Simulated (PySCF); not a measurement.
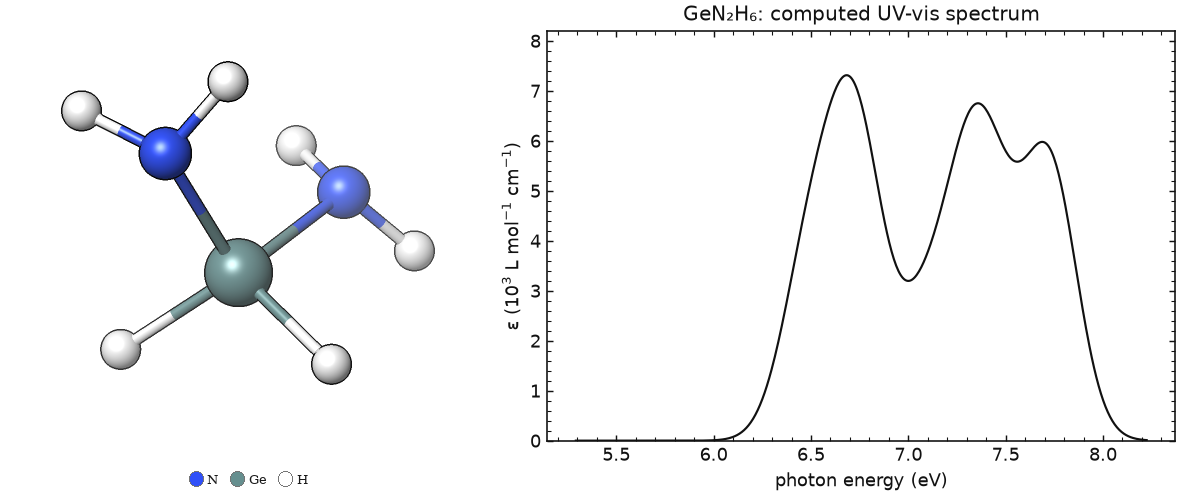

Computed absorption of GeN₂H₆, SMILES [NH2][GeH2][NH2], singlet. Vertical TDDFT excitations, PBE0/def2-SVPD (IEF-PCM acetonitrile) with PySCF 2.14.0, at a PBE0-D3(BJ)/def2-SVP geometry (no frequency check). The lowest 6 singlet states are shown; each is broadened by a Gaussian of 1/e half-width 0.20 eV.

Q: Does any vertical transition fall in the visible?

A: No singlet lies below 3.1 eV (beyond 400 nm), so at this level no vertical transition falls in the visible.

Q: List the transitions behind the spectrum.

A:
```csv
state,E (eV),λ (nm),f,main character
S1,6.49,191,0.043,HOMO → LUMO (90 %)
S2,6.73,184,0.076,HOMO−1 → LUMO (74 %)
S3,7.08,175,0.027,HOMO → LUMO+1 (74 %)
S4,7.32,169,0.055,HOMO−1 → LUMO+1 (44 %)
S5,7.45,166,0.029,HOMO → LUMO+2 (54 %)
S6,7.72,161,0.067,HOMO−1 → LUMO+2 (83 %)
```

Note: states above the negative HOMO energy depend on the basis; core orbitals are frozen in the response.

Timing: the TDDFT PBE0/def2-SVPD run behind this (9 atoms in its input) took 12 s on one thread of Intel Xeon at 2.7 GHz, with a peak memory of 0.61 GiB. The host was shared, so the time is rough.
